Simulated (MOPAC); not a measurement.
**Geometry relaxation, with input and output: BSiH2ClOF2 (part 1 of 2)**

System: BSiH2ClOF2, SMILES OB[Si](F)(F)Cl.
Method: PM6, closed shell (MOPAC 23.2.5).

The geometry comes from this level: GFN2-xTB.

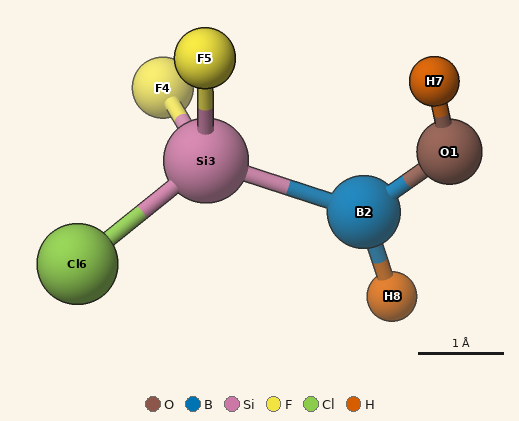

Fig. 1: The input geometry (ball-and-stick view, seen at a tilt; atoms are numbered from 1 in the order of the input). Bond lengths as drawn: B–H 1.18 Å, B–O 1.32 Å, B–Si 1.96 Å, Cl–Si 2.00 Å, F–Si 1.61 to 1.62 Å and H–O 0.96 Å.

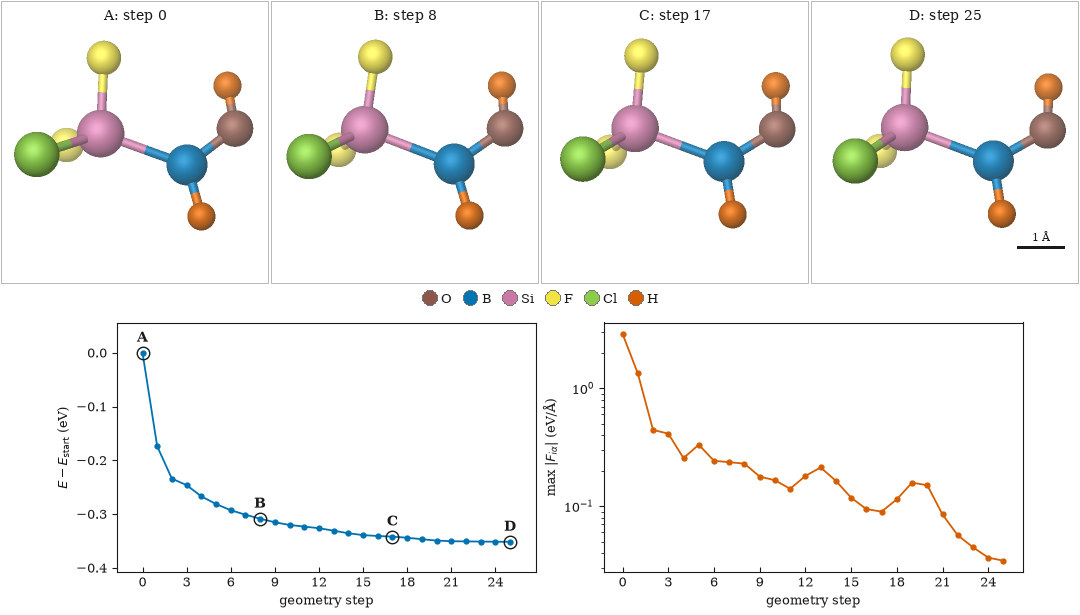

Fig. 2: Frames of the relaxation (ball-and-stick view, seen at a tilt) above the curves, on which the letters mark them (steps are counted from 0).

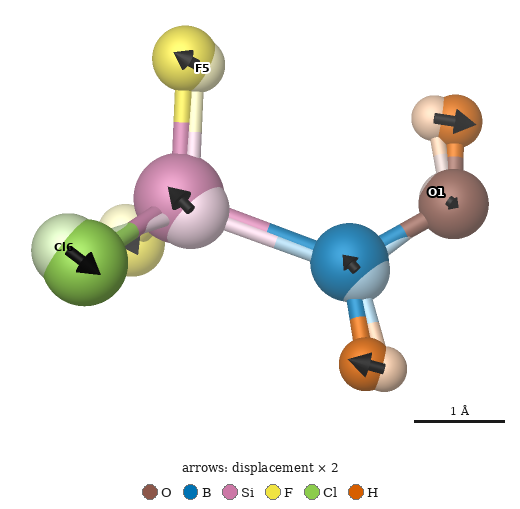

Fig. 3: Start (faint) and end (solid) with the displacements as black arrows, magnified 2 times (ball-and-stick view, seen at a tilt). The two geometries are laid on each other by the best rigid fit. Over 25 geometry steps the energy falls by 0.352 eV. Largest force component: 2.9 eV/Å at the start, 0.034 eV/Å at the end. H7 moves most after the best rigid fit: 0.24 Å. By element the largest moves are H 0.24 Å, Cl 0.23 Å, Si 0.20 Å, F 0.16 Å, B 0.12 Å, O 0.07 Å. Among the contacts that change: B2–Si3 1.965 → 2.029 Å, Si3–F5 1.622 → 1.560 Å, Si3–F4 1.615 → 1.555 Å, O1–B2 1.323 → 1.356 Å. Among the angles that change: F4–Si3–F5 97.2° → 110.9°, B2–Si3–Cl6 123.4° → 109.9°, B2–Si3–F4 112.9° → 103.9°. (Atoms are counted from 1 in the order of the input.)

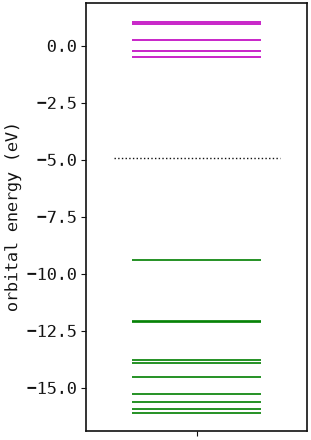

Fig. 4: Orbital energies near the frontier; the dotted line parts filled from empty levels, and levels within 0.02 eV of each other stand side by side. Highest filled −9.39 eV, lowest empty −0.50 eV, 8.89 eV apart.

These pictures come from the run below.

**Input (calc.py)**
```python
from ase.calculators.mopac import MOPAC
from ase.optimize import BFGS
from ase.io import read

molecule = read("mol.xyz")
pm = MOPAC(label="job", method="PM6", task="1SCF GRADIENTS LARGE THREADS=1 AUX(PRECISION=6)")
molecule.calc = pm
opt = BFGS(molecule, trajectory="opt.traj")
done = opt.run(fmax=0.05, steps=80)
print("converged:", done)
e = molecule.get_potential_energy()
print("energy / eV: %.6f" % e)
print("forces (eV/A):")
for sym, f in zip(molecule.get_chemical_symbols(), molecule.get_forces()):
    print(f"{sym:2s} {f[0]:10.5f} {f[1]:10.5f} {f[2]:10.5f}")
print("dipole (e A):", molecule.get_dipole_moment().round(4))
homo, lumo = pm.get_homo_lumo_levels()
print(f"HOMO {homo:.3f} eV, LUMO {lumo:.3f} eV, gap {lumo - homo:.3f} eV")
print("final positions (A):")
for atom in molecule:
    print(f"{atom.symbol:2s} {atom.x:11.6f} {atom.y:11.6f} {atom.z:11.6f}")
```

**File mol.xyz**
```
8

O      1.383660    -0.911910     1.015050
B      0.087970    -0.734460     0.814520
Si    -0.580130     0.503340    -0.557130
F     -0.848000    -0.216060    -1.977540
F      0.667300     1.427160    -1.028740
Cl    -2.131680     1.738380    -0.266740
H      2.013390    -0.421360     0.481190
H     -0.592510    -1.385090     1.519390
```

Command:
```bash
export ASE_MOPAC_COMMAND="mopac PREFIX.mop > /dev/null 2>&1"
python calc.py
```

**Output**
```
Step          Energy          fmax
BFGS:    0       -11.244222        3.319789
BFGS:    1       -11.418207        1.631615
BFGS:    2       -11.478457        0.467787
BFGS:    3       -11.490336        0.447257
BFGS:    4       -11.511272        0.329341
BFGS:    5       -11.525496        0.422539
BFGS:    6       -11.537042        0.315463
BFGS:    7       -11.545393        0.294692
BFGS:    8       -11.552893        0.318000
BFGS:    9       -11.559443        0.226686
BFGS:   10       -11.564475        0.217467
BFGS:   11       -11.567463        0.166495
BFGS:   12       -11.570529        0.215146
BFGS:   13       -11.575072        0.255976
BFGS:   14       -11.579930        0.199963
BFGS:   15       -11.583303        0.171185
BFGS:   16       -11.584988        0.101415
BFGS:   17       -11.586165        0.109304
BFGS:   18       -11.588208        0.159533
BFGS:   19       -11.590995        0.164231
BFGS:   20       -11.593503        0.156798
BFGS:   21       -11.594646        0.085417
BFGS:   22       -11.595057        0.057299
BFGS:   23       -11.595354        0.053632
BFGS:   24       -11.595641        0.052587
BFGS:   25       -11.595838        0.041986
converged: True
energy / eV: -11.595838
forces (eV/A):
O     0.01134    0.01704    0.00133
B     0.02106   -0.01842   -0.00860
Si    0.00119   -0.01336   -0.01526
F    -0.00514    0.00510   -0.01758
F    -0.01719    0.00149    0.01116
Cl    0.00806    0.00689    0.00722
H    -0.03439   -0.01544    0.01849
H     0.01508    0.01670    0.00325
dipole (e A): [0.1663 0.0287 0.1043]
HOMO -9.393 eV, LUMO -0.496 eV, gap 8.897 eV
final positions (A):
O     1.386496   -0.952746    1.071577
B     0.109317   -0.658486    0.724839
Si   -0.548923    0.602017   -0.723089
F    -0.894035   -0.339756   -1.911031
F     0.621102    1.563267   -1.096226
Cl   -2.129049    1.593481   -0.080979
H     2.140468   -0.560879    0.626819
H    -0.685376   -1.246897    1.388091
```

**Trajectory as extended XYZ (Å, eV, eV/Å), 26 frames, from step=0 to step=25**
```
8
Properties=species:S:1:pos:R:3:forces:R:3 step=0 energy=-11.24422
O     1.3837   -0.9119    1.0151    1.5183  -0.2947   0.3682
B     0.0880   -0.7345    0.8145   -1.1135  -0.2050   0.1349
Si   -0.5801    0.5033   -0.5571   -0.0920   1.6175  -2.8976
F    -0.8480   -0.2161   -1.9775    0.0781   0.0695   1.1754
F     0.6673    1.4272   -1.0287   -0.7791  -0.6010   0.6643
Cl   -2.1317    1.7384   -0.2667    0.2239  -0.3089   0.2429
H     2.0134   -0.4214    0.4812    0.4241  -0.0645   0.0520
H    -0.5925   -1.3851    1.5194   -0.2599  -0.2128   0.2600
8
Properties=species:S:1:pos:R:3:forces:R:3 step=1 energy=-11.41821
O     1.4054   -0.9161    1.0203   -0.0992  -0.1586   0.2263
B     0.0721   -0.7374    0.8164    0.3532   0.0687  -0.2079
Si   -0.5814    0.5264   -0.5985   -0.1893   0.9155  -1.3372
F    -0.8469   -0.2151   -1.9607   -0.0385  -0.2423   0.4273
F     0.6562    1.4186   -1.0192   -0.1916  -0.1411   0.3670
Cl   -2.1285    1.7340   -0.2633    0.0952  -0.1833   0.2228
H     2.0194   -0.4223    0.4819    0.3797  -0.0013  -0.0183
H    -0.5962   -1.3881    1.5231   -0.3095  -0.2576   0.3202
8
Properties=species:S:1:pos:R:3:forces:R:3 step=2 energy=-11.47846
O     1.4077   -0.9205    1.0264   -0.0296  -0.0116   0.0615
B     0.0765   -0.7365    0.8123   -0.0628   0.0699  -0.2101
Si   -0.5859    0.5514   -0.6367   -0.1346   0.2510  -0.1999
F    -0.8475   -0.2202   -1.9478   -0.1204  -0.4434  -0.0880
F     0.6496    1.4137   -1.0092    0.2395   0.2083   0.1364
Cl   -2.1257    1.7290   -0.2576   -0.0922  -0.0201   0.2226
H     2.0291   -0.4225    0.4817    0.2201  -0.1090   0.1008
H    -0.6038   -1.3944    1.5309   -0.0199   0.0549  -0.0234
8
Properties=species:S:1:pos:R:3:forces:R:3 step=3 energy=-11.49034
O     1.4086   -0.9216    1.0286   -0.1276   0.0444  -0.0143
B     0.0753   -0.7353    0.8081   -0.0239   0.0646  -0.1670
Si   -0.5890    0.5607   -0.6479   -0.0336   0.0482  -0.0307
F    -0.8496   -0.2286   -1.9466   -0.1278  -0.4122  -0.1177
F     0.6522    1.4161   -1.0048    0.2552   0.2431   0.0963
Cl   -2.1267    1.7277   -0.2527   -0.1371   0.0217   0.2116
H     2.0347   -0.4245    0.4834    0.1582  -0.1340   0.1308
H    -0.6055   -1.3946    1.5319    0.0365   0.1240  -0.1091
8
Properties=species:S:1:pos:R:3:forces:R:3 step=4 energy=-11.51127
O     1.4065   -0.9220    1.0318   -0.2053   0.1285  -0.1422
B     0.0728   -0.7316    0.7968    0.0266   0.0774  -0.0870
Si   -0.5943    0.5778   -0.6697    0.1493  -0.2522   0.1360
F    -0.8568   -0.2540   -1.9466   -0.1198  -0.2554  -0.0549
F     0.6630    1.4266   -0.9943    0.1580   0.2274   0.0458
Cl   -2.1324    1.7261   -0.2384   -0.1285   0.0324   0.1561
H     2.0485   -0.4318    0.4903    0.0301  -0.1721   0.1799
H    -0.6073   -1.3912    1.5302    0.0897   0.2140  -0.2337
8
Properties=species:S:1:pos:R:3:forces:R:3 step=5 energy=-11.52550
O     1.4016   -0.9199    1.0316   -0.1686   0.1392  -0.1780
B     0.0709   -0.7271    0.7861    0.0422   0.1058  -0.0560
Si   -0.5958    0.5868   -0.6846    0.2124  -0.3321   0.1521
F    -0.8647   -0.2787   -1.9474   -0.0934  -0.0872   0.0566
F     0.6742    1.4391   -0.9851    0.0006   0.1501   0.0250
Cl   -2.1390    1.7251   -0.2242   -0.0224  -0.0338   0.0835
H     2.0600   -0.4408    0.4991   -0.0380  -0.1692   0.1829
H    -0.6072   -1.3845    1.5245    0.0672   0.2272  -0.2660
8
Properties=species:S:1:pos:R:3:forces:R:3 step=6 energy=-11.53704
O     1.3949   -0.9158    1.0284   -0.0680   0.0862  -0.1288
B     0.0697   -0.7210    0.7756    0.0326   0.1320  -0.0622
Si   -0.5936    0.5886   -0.6941    0.1784  -0.2422   0.0950
F    -0.8731   -0.3011   -1.9470   -0.0562   0.0532   0.1587
F     0.6835    1.4524   -0.9769   -0.1617   0.0451   0.0147
Cl   -2.1443    1.7232   -0.2108    0.1228  -0.1331   0.0089
H     2.0691   -0.4516    0.5100   -0.0415  -0.1273   0.1412
H    -0.6061   -1.3747    1.5148   -0.0064   0.1861  -0.2274
8
Properties=species:S:1:pos:R:3:forces:R:3 step=7 energy=-11.54539
O     1.3893   -0.9115    1.0239    0.0223   0.0052  -0.0331
B     0.0695   -0.7143    0.7674    0.0182   0.1264  -0.0725
Si   -0.5890    0.5847   -0.6970    0.0828  -0.0696   0.0208
F    -0.8796   -0.3145   -1.9442   -0.0274   0.1047   0.1900
F     0.6864    1.4620   -0.9717   -0.2361  -0.0241   0.0048
Cl   -2.1451    1.7192   -0.2022    0.2140  -0.2002  -0.0312
H     2.0740   -0.4609    0.5196    0.0108  -0.0688   0.0780
H    -0.6055   -1.3647    1.5041   -0.0846   0.1265  -0.1567
8
Properties=species:S:1:pos:R:3:forces:R:3 step=8 energy=-11.55289
O     1.3847   -0.9078    1.0193    0.0819  -0.0770   0.0704
B     0.0698   -0.7060    0.7591    0.0179   0.0836  -0.0574
Si   -0.5833    0.5794   -0.6979   -0.0311   0.0995  -0.0394
F    -0.8857   -0.3235   -1.9381   -0.0070   0.0947   0.1564
F     0.6841    1.4698   -0.9675   -0.2219  -0.0458  -0.0191
Cl   -2.1413    1.7117   -0.1957    0.2293  -0.2171  -0.0379
H     2.0783   -0.4702    0.5294    0.0797  -0.0089   0.0119
H    -0.6068   -1.3534    1.4914   -0.1488   0.0710  -0.0850
8
Properties=species:S:1:pos:R:3:forces:R:3 step=9 energy=-11.55944
O     1.3816   -0.9057    1.0164    0.1025  -0.1277   0.1374
B     0.0708   -0.6969    0.7503    0.0373   0.0205  -0.0143
Si   -0.5785    0.5765   -0.7000   -0.0975   0.1722  -0.0554
F    -0.8916   -0.3306   -1.9296    0.0045   0.0524   0.0761
F     0.6782    1.4765   -0.9638   -0.1365  -0.0183  -0.0615
Cl   -2.1338    1.7008   -0.1901    0.1513  -0.1684  -0.0110
H     2.0841   -0.4791    0.5388    0.1167   0.0301  -0.0313
H    -0.6108   -1.3414    1.4780   -0.1782   0.0392  -0.0400
```

Run time: the MOPAC run behind this (8 atoms in its input) needed 1.3 s (wall time) on one thread of Intel Xeon 6975P-C (Granite Rapids). The host was shared with other jobs, which can slow a run.
